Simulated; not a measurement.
# SiC (rock salt): energy and pressure against volume, part 2 of 2

Aim: for SiC (rock salt), map energy and pressure against volume.

DFT LDA, scalar-relativistic, plane waves, PAW. The steps go on from the part before.

**8. Volume × 0.78**

The input, input.yaml:

```yaml
crystal:
  lattice:
    - [0.0, 1.8594431447, 1.8594431447]
    - [1.8594431447, 0.0, 1.8594431447]
    - [1.8594431447, 1.8594431447, 0.0]
  atoms:
    - { symbol: Si, position: [0.0, 0.0, 0.0] }
    - { symbol: C, position: [0.5, 0.5, 0.5] }
scf:
  occupations: { method: gaussian, width: 0.05 }
output:
  forces: true
  stress: true
  eigenvalues: true
  write_density: true
  write_potential: true
  elf: true
  volumetric_format: npy
hamiltonian:
  xc: lda
basis:
  ecutwfc: 560
kpoints:
  mp_grid: { grid: [16, 16, 16] }
```

Command:

```bash
$ dft run input.yaml --threads 1 --pin off --max-ram 2867MiB --backend cpu --events-out ev --progress --plain --runs-dir out
```

Output:

```text
Engine: dft, x86_64-unknown-linux-gnu
Pseudopotentials: kind: paw
Pseudopotential: Si, paw, valence charge 4, recommended cutoff 420 eV (normal), Si.paw
Pseudopotential: C, paw, valence charge 4, recommended cutoff 420 eV (normal), C.paw
Functional definition: SPW92
  exchange = slater_x
  correlation = pw_c
Crystal: 2 atoms, lattice volume = 12.858 Å³
Basis set: ecut = 560 eV, 387 PW (Γ)
Bands: 8, of which v1, the nominal top of the filled ones, is band 4 counted from 1 (3 counted from 0)
Symmetry: 48 space group operations
Space group: Fm-3m (ITA 225), of the structure as read, at distance tolerance 2.3e-5 Å
k-points: 145 of 4096
Non-local potential: Si, projectors of the file, l = 0: 2, l = 1: 2, l = 2: 2
Non-local potential: C, projectors of the file, l = 0: 2, l = 1: 2, l = 2: 1
PAW form: soft (Blöchl's): semilocal exchange-correlation on the pseudo side does not see the compensation charge
PAW frozen core: Si, regenerated for the run's functional, and the local potential with it (the file was generated under x = pbe(κ = 0.804, μ = 0.2195149727645171), c = pbe(β = 0.06672455060314922))
PAW frozen core: C, regenerated for the run's functional, and the local potential with it (the file was generated under x = pbe(κ = 0.804, μ = 0.2195149727645171), c = pbe(β = 0.06672455060314922))
PAW one-centre angular grid: Si, 110 points (default); XC on 64 Gauss nodes
PAW one-centre angular grid: C, 110 points (default); XC on 64 Gauss nodes
Initial density: superposition of atomic densities (neutral atoms: chi_scale 0, normalization atom), corrected by the library's trained network
Initial wavefunctions: pseudopotential atomic-orbital guess
Functional: x = slater, c = lda
SCF iter   1: F=—  HF=-850.072710 eV  |F-HF|=—  |Δ(HF+E_count)|=         —  Δρ=1.65e-2  dr2=2.48e-2  ethr=1.77e-3  ⟨swp⟩=5.6  Hψ=9302  notcnv=0
preconditioner: auto → none  [insulator: Δε(μ)=1.113 eV  Ē_g=18.090 eV  σ=0.050 eV  W_gap=1.00  n_scr=0 (ndim 8)  ℏωp=29.3 eV  f_vac=0.000  D(μ)=0.00/eV (n_scr^D=0)  ε∞_Penn≈3.6]
SCF iter   2: F=—  HF=-850.063050 eV  |F-HF|=—  |Δ(HF+E_count)|=   9.66e-3  Δρ=3.23e-3  dr2=5.16e-4  ethr=3.09e-4  ⟨swp⟩=2.4  Hψ=3060  notcnv=0
SCF iter   3: F=—  HF=-850.062875 eV  |F-HF|=—  |Δ(HF+E_count)|=   1.74e-4  Δρ=1.55e-3  dr2=9.86e-5  ethr=6.46e-6  ⟨swp⟩=1.0  Hψ=1176  notcnv=0
SCF iter   4: F=—  HF=-850.062840 eV  |F-HF|=—  |Δ(HF+E_count)|=   3.58e-5  Δρ=3.46e-4  dr2=4.97e-6  ethr=1.23e-6  ⟨swp⟩=1.4  Hψ=1331  notcnv=0
iter 5 did not close the SCF: its close was put off for the readings that it lacked (scf_convergence_deferred on its scf_iter line)
SCF iter   5: F=-850.062838 eV  HF=-850.062838 eV  |F-HF|=1.56e-8  |Δ(HF+E_count)|=   1.53e-6  Δρ=3.72e-5  dr2=5.66e-8  ethr=6.21e-8  ⟨swp⟩=2.0  Hψ=1679  notcnv=0
SCF iter   6: F=-850.062838 eV  HF=-850.062838 eV  |F-HF|=4.91e-11  |Δ(HF+E_count)|=   1.17e-8  Δρ=2.10e-6  dr2=1.93e-10  ethr=7.08e-10  ⟨swp⟩=5.6  Hψ=6654  notcnv=0
SCF 1 converged in 6 iterations: F = -850.062838 eV  dr2 = 1.93e-10
SCF converged after 6 iterations
Free energy (F): -850.062838 eV
Harris-Foulkes:  -850.062838 eV  (|F-HF|=4.91e-11)
Internal energy: -850.062838 eV  (E = F + TS)
E sigma→0 (E₀):  -850.062838 eV
Fermi energy:    19.149574 eV
--- Per-component energies (eV) ---
  E_band       = 80.343844
  E_kinetic    = 157.988188
  E_local      = -39.373389  (includes V_loc(G=0)·N_el)
  E_nonlocal   = 55.217813
  E_hartree    = 18.371102
  E_xc         = -111.572918
  E_vxc        = -118.278927  (∫ρ·V_xc dr)
  E_paw        = -579.285421  (= ΣΔE_a)
  E_vpaw       = -11.952065  (= ΣTr[D̂ρ^β])
  E_aug_tail   = 0.000005  (compensation charges beyond the density's cutoff)
  E_ewald      = -351.555382
  E_core_change = 0.147163  (= ΣΔE_core)
  E_smearing   = -0.000000  (= −TS)
  E_closure    = -0.000000  (closes the sum)
  Σ components = -850.062838   (vs F -850.062838, Δ=0.00e0)
--- Forces (eV/Å), atoms counted from 1 ---
  atom   1  Si    -0.00000000     0.00000000    -0.00000000
  atom   2  C      0.00000000    -0.00000000    -0.00000000
  max |Σ_I F_I| component: 6.05e-30 eV/Å
--- Stress (GPa, compression-positive) ---
       98.079077       0.000000      -0.000000
        0.000000      98.079077      -0.000000
       -0.000000      -0.000000      98.079077
  P = ⅓ Tr σ = 98.0791 GPa (980.791 kbar)
--- Band table (eV; the first three rows and the last of 145) ---
  k-point 0: bands = ["-2.8869", "18.6566", "18.6566", "18.6566", "27.6388", "27.6388", "27.6388", "31.3429"]
  k-point 1: bands = ["-2.7747", "18.0473", "18.5528", "18.5528", "27.4829", "27.8718", "27.8718", "31.5183"]
  k-point 2: bands = ["-2.4389", "16.4900", "18.2822", "18.2822", "27.1593", "28.3775", "28.3775", "30.9762"]
  k-point 144: bands = ["6.7238", "8.6557", "8.6557", "10.7102", "25.0921", "29.0459", "29.1002", "29.1002"]
```

Wall time 2.1 s (1 thread of Intel Xeon at 2.30GHz, shared host); peak memory 0.36 GiB.

The maps below are laid out on this run's own conventional cell (a, b, c = 3.719, 3.719, 3.719 Å).

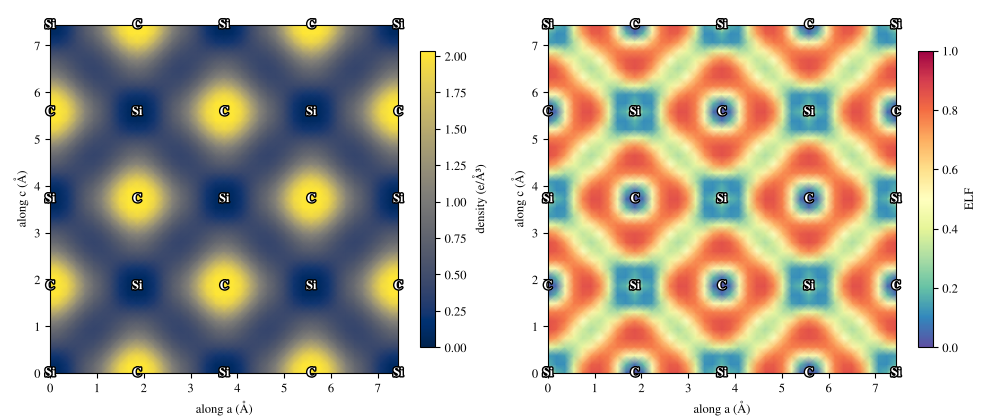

Density (left) and ELF (right) in a lattice plane of the grid's cell (edges 3.72 and 3.72 Å, at 0.000 of the third edge), which holds Si and C. Only atoms in the plane are labelled. Both are smooth fields of the valence electrons: close to the nuclei they are not physical.

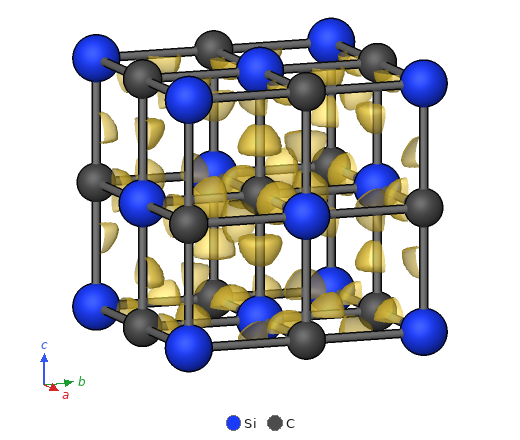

Surface of ELF = 0.80, drawn in one cell.

Maxima of ELF outside the ion cores: 0.86 on the Si–C line, 0.9 Å from Si.

**9. Volume × 0.74**

The input, input.yaml:

```yaml
crystal:
  lattice:
    - [0.0, 1.8270984227, 1.8270984227]
    - [1.8270984227, 0.0, 1.8270984227]
    - [1.8270984227, 1.8270984227, 0.0]
  atoms:
    - { symbol: Si, position: [0.0, 0.0, 0.0] }
    - { symbol: C, position: [0.5, 0.5, 0.5] }
scf:
  occupations: { method: gaussian, width: 0.05 }
output:
  forces: true
  stress: true
  eigenvalues: true
hamiltonian:
  xc: lda
basis:
  ecutwfc: 560
kpoints:
  mp_grid: { grid: [16, 16, 16] }
```

Command:

```bash
$ dft run input.yaml --threads 1 --pin off --max-ram 2867MiB --backend cpu --events-out ev --progress --plain --runs-dir out
```

Output, shortened:

```text
[...]
SCF converged after 6 iterations
Free energy (F): -849.586293 eV
[...]
E sigma→0 (E₀):  -849.586293 eV
Fermi energy:    20.235630 eV
[...]
--- Forces (eV/Å), atoms counted from 1 ---
  atom   1  Si    -0.00000000     0.00000000     0.00000000
  atom   2  C      0.00000000    -0.00000000     0.00000000
[...]
--- Stress (GPa, compression-positive) ---
      134.846721      -0.000000      -0.000000
        0.000000     134.846721      -0.000000
        0.000000       0.000000     134.846721
  P = ⅓ Tr σ = 134.8467 GPa (1348.467 kbar)
--- Band table (eV; the first three rows and the last of 145) ---
  k-point 0: bands = ["-2.4997", "19.7629", "19.7629", "19.7629", "28.7475", "28.7475", "28.7475", "33.6594"]
[...]
```

Run time: 1.6 s. Hardware: 1 thread of Intel Xeon at 2.30GHz, shared host; peak memory 0.35 GiB.

**10. Volume × 0.7**

Changes to input.yaml since step 9:

```diff
@@ -2,5 +2,5 @@
   lattice:
-    - [0.0, 1.8270984227, 1.8270984227]
-    - [1.8270984227, 0.0, 1.8270984227]
-    - [1.8270984227, 1.8270984227, 0.0]
+    - [0.0, 1.7935660835, 1.7935660835]
+    - [1.7935660835, 0.0, 1.7935660835]
+    - [1.7935660835, 1.7935660835, 0.0]
   atoms:
```

Command:

```bash
$ dft run input.yaml --threads 1 --pin off --max-ram 2867MiB --backend cpu --events-out ev --progress --plain --runs-dir out
```

Output, shortened:

```text
[...]
SCF converged after 6 iterations
Free energy (F): -848.940328 eV
[...]
E sigma→0 (E₀):  -848.940328 eV
Fermi energy:    21.280797 eV
[...]
--- Forces (eV/Å), atoms counted from 1 ---
  atom   1  Si    -0.00000000     0.00000000     0.00000000
  atom   2  C      0.00000000    -0.00000000    -0.00000000
[...]
--- Stress (GPa, compression-positive) ---
      180.791113      -0.000000       0.000000
        0.000000     180.791113       0.000000
        0.000000       0.000000     180.791113
  P = ⅓ Tr σ = 180.7911 GPa (1807.911 kbar)
--- Band table (eV; the first three rows and the last of 145) ---
  k-point 0: bands = ["-2.0654", "20.9789", "20.9789", "20.9789", "29.9603", "29.9603", "29.9603", "36.2110"]
[...]
```

It took 1.7 s on 1 thread of Intel Xeon at 2.30GHz, shared host; peak memory 0.35 GiB.

**11. Energy and pressure against volume**

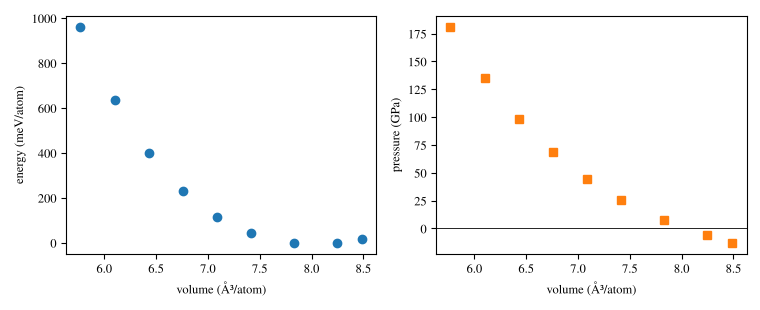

Energy and pressure against volume.

**12. Summary of results**

This closing draws on all 2 parts.

| step | volume (Å³/atom) | pressure (GPa) | energy above the lowest (meV/atom) | gap on the mesh (eV) | time |
| --- | --- | --- | --- | --- | --- |
| 2 | 8.49 | -12.8 | 15.0 | 0.00 | 2.8 s |
| 3 | 8.24 | -6.3 | 0.0 | 0.00 | 2.2 s |
| 4 | 7.83 | 7.4 | 0.0 | 0.00 | 2 s |
| 5 | 7.42 | 25.6 | 41.4 | 0.00 | 2.4 s |
| 6 | 7.09 | 44.6 | 112.9 | 0.16 | 2 s |
| 7 | 6.76 | 68.5 | 228.4 | 0.56 | 1.9 s |
| 8 | 6.43 | 98.1 | 398.7 | 0.99 | 2.1 s |
| 9 | 6.10 | 134.8 | 637.0 | 0.95 | 1.6 s |
| 10 | 5.77 | 180.8 | 960.0 | 0.60 | 1.7 s |

**Reading.** One third-order fit doesn't meet energies and pressures over this whole range closely enough, so no modulus is quoted.

The gaps are Kohn-Sham values of a semilocal functional, not quasiparticle or optical gaps. Such gaps usually fall short of the measured ones.
